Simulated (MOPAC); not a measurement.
**Run report: C3H2F4, frequency calculation (part 3 of 3)**

Continued. System: C3H2F4, SMILES C=C(F)C(F)(F)F. Method: PM3, closed shell (MOPAC 23.2.5). The geometry was optimised with PM3.

Geometry of the input (Å):
```
C  0.1379  -0.9834  1.0899
C  -0.0402  -0.5629  -0.1627
F  -0.2326  -1.3916  -1.1965
C  -0.0533  0.9102  -0.6134
F  -1.2158  1.2607  -1.2029
F  0.1331  1.8099  0.3742
F  0.9013  1.1799  -1.5287
H  0.1391  -2.0358  1.3612
H  0.2925  -0.2920  1.9137
```

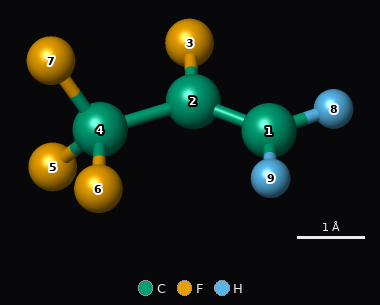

**Figure 1.** The structure (ball-and-stick view, seen at a tilt; atoms are numbered from 1 in the order of the input).

## What the program printed, continued
```
 VIBRATION         19   12A'         ATOM PAIR     ENERGY CONTRIBUTION    RADIAL
 FREQUENCY          1901.60         C 1 -- C 2         +42.7% ( 96.9%)     97.7%
 TRANSITION DIPOLE   0.7408         C 2 -- F 3         +22.2% ( 69.9%)     67.4%
 TRAVEL (Ang.)       0.0781         C 2 -- C 4         +19.2% ( 65.0%)     15.0%
 REDUCED MASS        5.8112         C 1 -- H 8          +7.9% ( 41.7%)     10.5%
 EFFECTIVE MASS     12.1924
 FORCE CONSTANT     12.3809

 VIBRATION         20   13A'         ATOM PAIR     ENERGY CONTRIBUTION    RADIAL
 FREQUENCY          3131.50         C 1 -- H 9         +64.3% ( 80.3%)     97.4%
 TRANSITION DIPOLE   0.4264         C 1 -- H 8         +34.1% ( 58.5%)     90.6%
 TRAVEL (Ang.)       0.2022         C 1 -- C 2          +1.5% ( 12.3%)     96.3%
 REDUCED MASS        0.5266
 EFFECTIVE MASS      1.3918
 FORCE CONSTANT      3.0422

 VIBRATION         21   14A'         ATOM PAIR     ENERGY CONTRIBUTION    RADIAL
 FREQUENCY          3143.52         C 1 -- H 8         +63.8% ( 81.8%)     98.4%
 TRANSITION DIPOLE   0.4452         C 1 -- H 9         +34.9% ( 60.5%)     94.6%
 TRAVEL (Ang.)       0.1931         C 1 -- C 2          +1.3% ( 11.9%)      1.8%
 REDUCED MASS        0.5755
 EFFECTIVE MASS      1.6108
 FORCE CONSTANT      3.3505

      SYMMETRY NUMBER FOR POINT-GROUP Cs  =  1

          SYSTEM IS A GROUND STATE

 C=C(F)C(F)(F)F
 frequencies of C3H2F4

          MOLECULE IS NOT LINEAR

          THERE ARE 21 GENUINE VIBRATIONS IN THIS SYSTEM
          THIS THERMODYNAMICS CALCULATION IS LIMITED TO
          MOLECULES WHICH HAVE NO INTERNAL ROTATIONS

                    CALCULATED THERMODYNAMIC PROPERTIES
                                          *
   TEMP. (K)   PARTITION FUNCTION   H.O.F.    ENTHALPY  HEAT CAPACITY ENTROPY
                                   KCAL/MOL   CAL/MOLE    CAL/K/MOL  CAL/K/MOL

 298.00  VIB.     0.1932D+02                  2158.7561    15.4871    13.1285
         ROT.     0.2118D+06                   888.2803     2.9808    27.3505
         INT.     0.4091D+07                  3047.0364    18.4679    40.4789
         TRA.     0.1177D+28                  1480.4672     4.9680    40.1075
         TOT.                     -185.935    4527.5036    23.4359    80.5864

 200.00  VIB.     0.6071D+01                   892.2667    10.1720     8.0454
         ROT.     0.1164D+06                   596.1613     2.9808    26.1618
         INT.     0.7069D+06                  1488.4280    13.1528    34.2071
         TRA.     0.6474D+27                   993.6021     4.9680    38.1263
         TOT.                     -187.981    2482.0301    18.1208    72.3335

 210.00  VIB.     0.6798D+01                   996.9700    10.7667     8.5561
         ROT.     0.1253D+06                   625.9693     2.9808    26.3072
         INT.     0.8516D+06                  1622.9394    13.7475    34.8633
         TRA.     0.6965D+27                  1043.2822     4.9680    38.3687
         TOT.                     -187.796    2666.2216    18.7155    73.2320

 220.00  VIB.     0.7622D+01                  1107.5614    11.3495     9.0705
         ROT.     0.1343D+06                   655.7774     2.9808    26.4459
         INT.     0.1024D+07                  1763.3388    14.3303    35.5163
         TRA.     0.7469D+27                  1092.9623     4.9680    38.5998
         TOT.                     -187.606    2856.3011    19.2983    74.1162

 230.00  VIB.     0.8558D+01                  1223.9195    11.9201     9.5876
         ROT.     0.1436D+06                   685.5855     2.9808    26.5784
         INT.     0.1229D+07                  1909.5050    14.9009    36.1660
         TRA.     0.7983D+27                  1142.6424     4.9680    38.8207
         TOT.                     -187.411    3052.1474    19.8689    74.9866

 240.00  VIB.     0.9620D+01                  1345.9222    12.4784    10.1068
         ROT.     0.1531D+06                   715.3935     2.9808    26.7052
         INT.     0.1472D+07                  2061.3157    15.4592    36.8120
         TRA.     0.8510D+27                  1192.3226     4.9680    39.0321
         TOT.                     -187.209    3253.6383    20.4272    75.8441

 250.00  VIB.     0.1083D+02                  1473.4478    13.0247    10.6273
         ROT.     0.1627D+06                   745.2016     2.9808    26.8269
         INT.     0.1762D+07                  2218.6494    16.0055    37.4542
         TRA.     0.9047D+27                  1242.0027     4.9680    39.2349
         TOT.                     -187.002    3460.6521    20.9735    76.6891

 260.00  VIB.     0.1220D+02                  1606.3767    13.5591    11.1486
         ROT.     0.1726D+06                   775.0097     2.9808    26.9438
         INT.     0.2105D+07                  2381.3863    16.5399    38.0924
         TRA.     0.9595D+27                  1291.6828     4.9680    39.4298
         TOT.                     -186.790    3673.0691    21.5079    77.5221

 270.00  VIB.     0.1375D+02                  1744.5916    14.0820    11.6701
         ROT.     0.1826D+06                   804.8177     2.9808    27.0563
         INT.     0.2511D+07                  2549.4093    17.0628    38.7265
         TRA.     0.1015D+28                  1341.3629     4.9680    39.6172
         TOT.                     -186.572    3890.7722    22.0308    78.3437

 280.00  VIB.     0.1552D+02                  1887.9785    14.5936    12.1915
         ROT.     0.1929D+06                   834.6258     2.9808    27.1647
         INT.     0.2993D+07                  2722.6043    17.5744    39.3563
         TRA.     0.1072D+28                  1391.0430     4.9680    39.7979
         TOT.                     -186.349    4113.6472    22.5424    79.1542

 290.00  VIB.     0.1752D+02                  2036.4264    15.0942    12.7124
         ROT.     0.2033D+06                   864.4339     2.9808    27.2693
         INT.     0.3562D+07                  2900.8602    18.0750    39.9817
         TRA.     0.1130D+28                  1440.7231     4.9680    39.9723
         TOT.                     -186.121    4341.5833    23.0430    79.9540

 300.00  VIB.     0.1980D+02                  2189.8275    15.5843    13.2324
         ROT.     0.2139D+06                   894.2419     2.9808    27.3704
         INT.     0.4235D+07                  3084.0694    18.5651    40.6028
         TRA.     0.1189D+28                  1490.4032     4.9680    40.1407
         TOT.                     -185.888    4574.4726    23.5331    80.7435

 310.00  VIB.     0.2238D+02                  2348.0771    16.0640    13.7513
         ROT.     0.2247D+06                   924.0500     2.9808    27.4681
         INT.     0.5029D+07                  3272.1270    19.0448    41.2194
         TRA.     0.1249D+28                  1540.0833     4.9680    40.3036
         TOT.                     -185.650    4812.2103    24.0128    81.5230

 320.00  VIB.     0.2532D+02                  2511.0731    16.5336    14.2687
         ROT.     0.2357D+06                   953.8580     2.9808    27.5628
         INT.     0.5966D+07                  3464.9311    19.5144    41.8315
         TRA.     0.1310D+28                  1589.7634     4.9680    40.4613
         TOT.                     -185.408    5054.6945    24.4824    82.2928

 330.00  VIB.     0.2865D+02                  2678.7162    16.9934    14.7845
         ROT.     0.2468D+06                   983.6661     2.9808    27.6545
         INT.     0.7070D+07                  3662.3823    19.9742    42.4390
         TRA.     0.1372D+28                  1639.4435     4.9680    40.6142
         TOT.                     -185.161    5301.8258    24.9422    83.0532

 340.00  VIB.     0.3243D+02                  2850.9096    17.4437    15.2986
         ROT.     0.2581D+06                  1013.4742     2.9808    27.7435
         INT.     0.8369D+07                  3864.3838    20.4245    43.0420
         TRA.     0.1435D+28                  1689.1236     4.9680    40.7625
         TOT.                     -184.909    5553.5074    25.3925    83.8045

 350.00  VIB.     0.3672D+02                  3027.5585    17.8846    15.8106
         ROT.     0.2696D+06                  1043.2822     2.9808    27.8299
         INT.     0.9898D+07                  4070.8407    20.8654    43.6405
         TRA.     0.1499D+28                  1738.8037     4.9680    40.9065
         TOT.                     -184.653    5809.6444    25.8334    84.5470

 360.00  VIB.     0.4159D+02                  3208.5701    18.3163    16.3205
         ROT.     0.2812D+06                  1073.0903     2.9808    27.9139
         INT.     0.1169D+08                  4281.6604    21.2971    44.2343
         TRA.     0.1563D+28                  1788.4838     4.9680    41.0465
         TOT.                     -184.393    6070.1442    26.2651    85.2808

 370.00  VIB.     0.4711D+02                  3393.8536    18.7390    16.8281
         ROT.     0.2930D+06                  1102.8984     2.9808    27.9955
         INT.     0.1380D+08                  4496.7520    21.7198    44.8236
         TRA.     0.1629D+28                  1838.1639     4.9680    41.1826
         TOT.                     -184.128    6334.9159    26.6878    86.0062

 380.00  VIB.     0.5337D+02                  3583.3199    19.1528    17.3334
         ROT.     0.3049D+06                  1132.7064     2.9808    28.0750
         INT.     0.1627D+08                  4716.0263    22.1336    45.4084
         TRA.     0.1695D+28                  1887.8440     4.9680    41.3151
         TOT.                     -183.859    6603.8704    27.1016    86.7235

 390.00  VIB.     0.6047D+02                  3776.8813    19.5580    17.8361
         ROT.     0.3171D+06                  1162.5145     2.9808    28.1524
         INT.     0.1917D+08                  4939.3958    22.5388    45.9886
         TRA.     0.1763D+28                  1937.5242     4.9680    41.4441
         TOT.                     -183.586    6876.9200    27.5068    87.4327

 400.00  VIB.     0.6852D+02                  3974.4519    19.9547    18.3363
         ROT.     0.3293D+06                  1192.3226     2.9808    28.2279
         INT.     0.2257D+08                  5166.7744    22.9355    46.5642
         TRA.     0.1831D+28                  1987.2043     4.9680    41.5699
         TOT.                     -183.309    7153.9787    27.9035    88.1341

   *: NOTE: HEATS OF FORMATION ARE RELATIVE TO THE
            ELEMENTS IN THEIR STANDARD STATE AT 298K
              (=  Standard Enthalpy of Formation).

            Hvib:  Zero-point energy is not included.
                   frequencies of less than zero cm-1 are not included.
            Hrot = (3/2)RT
            Htra = (3/2)RT + pV = (5/2)RT

            Heat capacity is Cp, not Cv

           FORCE CONSTANT IN CARTESIAN COORDINATES (Millidynes/A)

    ATOM   CHEMICAL       X               Y               Z
   NUMBER   SYMBOL  FORCE CONSTANT  FORCE CONSTANT  FORCE CONSTANT

      1       C       15.225846        9.375157        1.995859
      2       C       16.370447       10.893707        2.646199
      3       F        4.006429        7.836267        0.341037
      4       C       11.604390       11.323606       12.222799
      5       F        4.315175        1.051492        6.963206
      6       F        3.488241        7.863810        0.998078
      7       F        4.315386        1.051506        6.962981
      8       H        2.071781        4.032349        0.351913
      9       H        2.009506        4.093579        0.345885

 *                    *
 * JOB ENDED NORMALLY *
 *                    *

 TOTAL JOB TIME:             0.12 SECONDS

 == MOPAC DONE ==
```

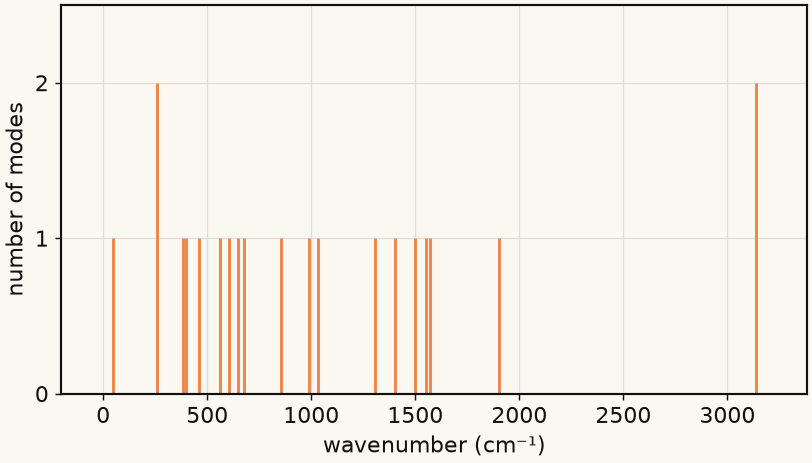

**Figure 2.** Harmonic vibrational wavenumbers from the force constants; neighbouring modes closer than 14 cm⁻¹ are counted in one stick. 21 modes from 47 to 3144 cm⁻¹, none imaginary.
